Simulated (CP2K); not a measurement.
# F 1s spectrum of hexafluoropropene

Hexafluoropropene (C₃F₆) as a free molecule: its F 1s excitations, computed by linear-response time-dependent DFT in CP2K (PBE with 45 % exact exchange, aug-cc-pVDZ basis) at a relaxed geometry; the core level is corrected by the GW2X method. Each line is drawn as a Gaussian of 0.4 eV full width. Dashed lines mark the ionisation thresholds.

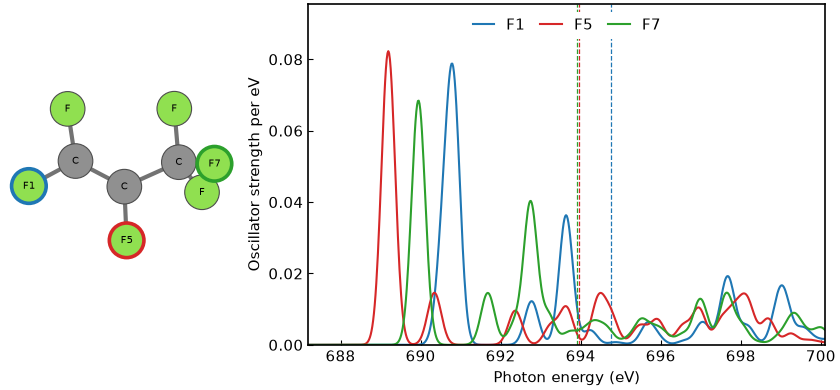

The first maxima lie at 689.2 eV for F5 (bonded to C at 1.357 Å), 689.9 eV for F7 (bonded to C at 1.369 Å) and 690.8 eV for F1 (bonded to C at 1.324 Å). The level of F1 is the deepest: its ionisation energy, 694.7 eV, exceeds that of F7 by 0.8 eV. F1 and F7 stand for several atoms each with the same bonds; the curves are for one atom. Vibrations and relativity are left out; lines and thresholds can be off by up to about 3 eV. Above the threshold the continuum is cut into single lines by the finite basis, so their positions mean little.

Run time: 38 s on 2 threads of Arm Neoverse V1, shared host (CP2K, core-level spectrum, PBEh(45%), all-electron, C3F6, 9 atoms, basis aug-cc-pVDZ).
